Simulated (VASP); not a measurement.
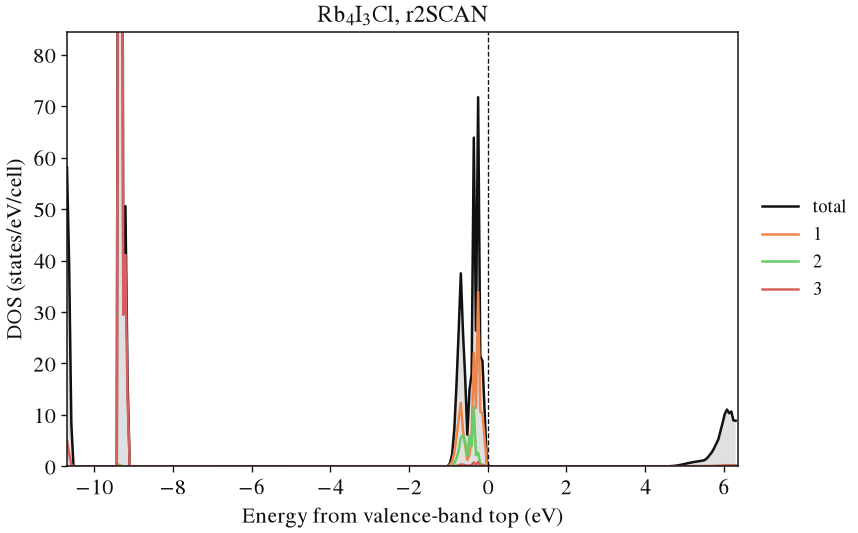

Density of states. Energies are counted from the top of the valence band. The partial curves are resolved by atom and angular momentum inside the PAW spheres; the rest of the total lies between the spheres.

System: Rb4I3Cl, space group Pm-3m (No. 221), 8 atoms in the cell; cubic a = 7.323 Å.

Level of theory: r2SCAN, VASP PAW PBE potentials, recommended, no spin polarisation, no spin-orbit coupling, 4×4×4 k mesh in the self-consistent step, tetrahedron occupations; code VASP.

The numbered curves are projections. Which is which? The candidates: Cl p, I p, Rb p.

Answer. 1 is I p; 2 is Cl p; 3 is Rb p.

Is there a gap at the Fermi level, and how wide?

Answer. There is a gap; over the k points computed it is 4.54 eV.

The density of states comes from the program's own step for it, whose mesh and broadening can differ from those of the self-consistent step. The PAW data sets were made with another functional. Spin-orbit coupling is left out, which matters for I. The cell comes from a database or a generator; whether it is the stable form of this composition wasn't checked.

The VASP run behind this (8 atoms in its input) took 8.9 min of wall time on one MPI rank of Intel Xeon 6975P-C (Granite Rapids). The command was `mpirun -np 1 vasp_std > vasp.out`. The host was shared with other jobs, which can slow a run.
